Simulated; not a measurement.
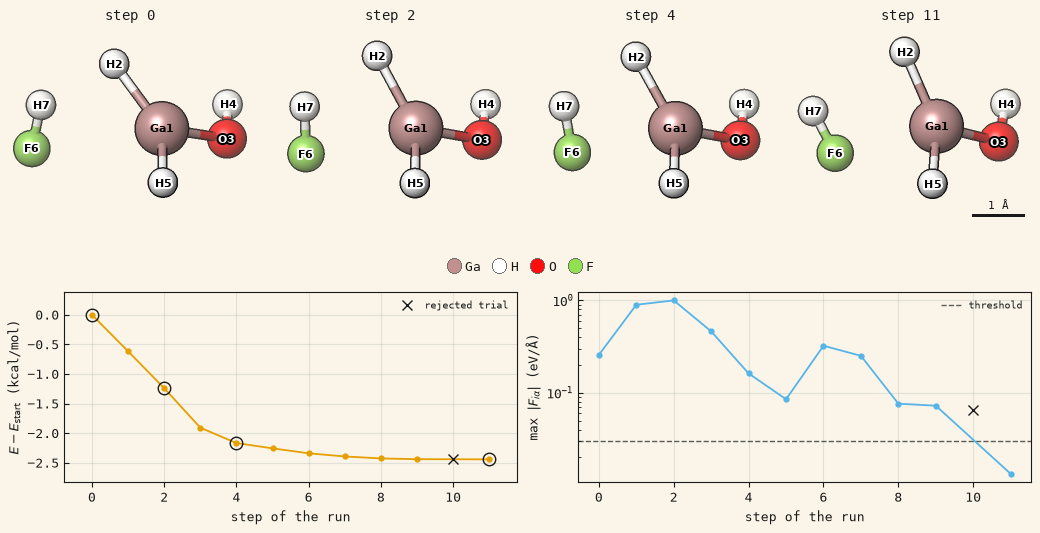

Frames of a relaxation of GaH₄OF, marked on the history of the run. The picture is a ball-and-stick view, seen from a free direction.

The run was meant to prepare an end point of a later path (reaction) calculation, from a guessed geometry; whether the relaxed structure still is that end point isn't judged here.

Computed with RKS B3LYP-D4/def2-SVP.

Input file:
```yaml
crystal:
  periodic: [false, false, false]
  atoms:
    - { symbol: Ga, position_ang: [-0.154572, -0.266608, -0.116187] }
    - { symbol: H, position_ang: [0.053892, -0.305895, 1.444827] }
    - { symbol: O, position_ang: [1.291918, -0.51548, -1.138177] }
    - { symbol: H, position_ang: [2.126575, -0.618897, -0.663829] }
    - { symbol: H, position_ang: [-1.498706, -0.142651, -0.890837] }
    - { symbol: F, position_ang: [0.174212, 2.283483, 1.209548] }
    - { symbol: H, position_ang: [0.184781, 1.525748, 1.747055] }
basis:
  gaussian: { orbitals: def2-SVP }
hamiltonian:
  xc: b3lyp
  dispersion: d4
relax:
  f_tol: 0.03
  max_steps: 50
```

Run as
```bash
dft run input.yaml --threads 2 --pin off --max-ram 3072MiB --backend cpu --events-out ev --progress --plain --runs-dir out
```

### What happens along the run?

The atom that moves furthest after the best rigid fit is F6 (0.49 Å). Largest moves by element: F 0.49 Å, H 0.36 Å, O 0.19 Å, Ga 0.12 Å. Some distances before and after: Ga1–F6 2.893 → 2.345 Å, Ga1–O3 1.789 → 1.799 Å, Ga1–H2 1.575 → 1.586 Å. Over 10 accepted moves (11 points after the start) the energy falls by 2.44 kcal/mol. Largest force component: 0.26 eV/Å at the start, 0.013 eV/Å at the end. The line search rejected the trial step at point 10 of the run, counted from 0. The run took 19 s on 2 threads of Arm Neoverse V1, on a shared host, peak memory 0.16 GiB. From step 0 to 2: F6 moves most (0.31 Å), energy −1.24 kcal/mol. From step 2 to 4: F6 moves most (0.13 Å), energy −0.93 kcal/mol. From step 4 to 11: H7 moves most (0.26 Å), energy −0.27 kcal/mol.
